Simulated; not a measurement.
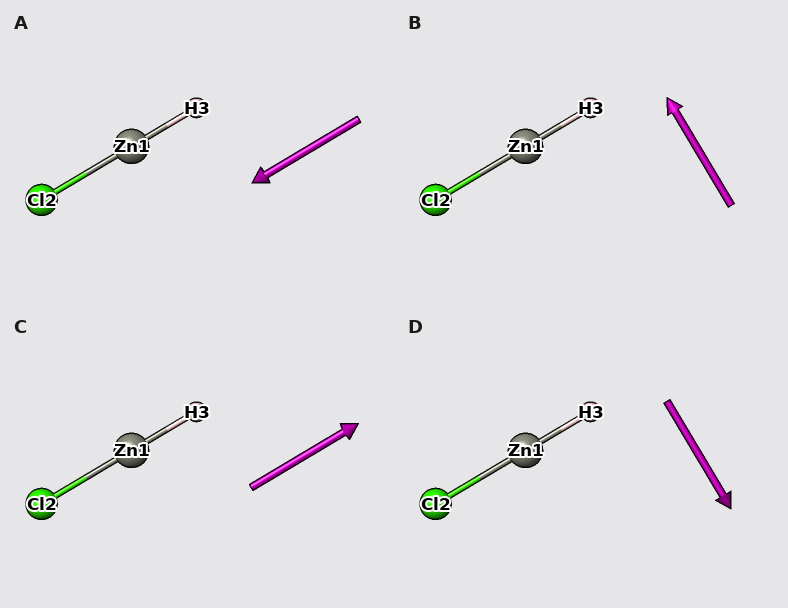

The same molecule four times, each with an arrow. The geometry was computed by an optimisation with PBE0-D4/def2-TZVP. Properties computed with RKS PBE0-D4/def2-TZVP.

Question: Which arrow points along the dipole moment, from the negative to the positive end?

Answer: C. The dipole moment is 1.75 D; it points from the side of Cl2 to the side of H3 (the outermost atoms at the two ends).

The PBE0-D4/def2-TZVP vibrational analysis behind this (3 atoms in its input) took 7.5 s of wall time on 4 threads of Arm Neoverse V2. The host was shared, and the program was a development build.
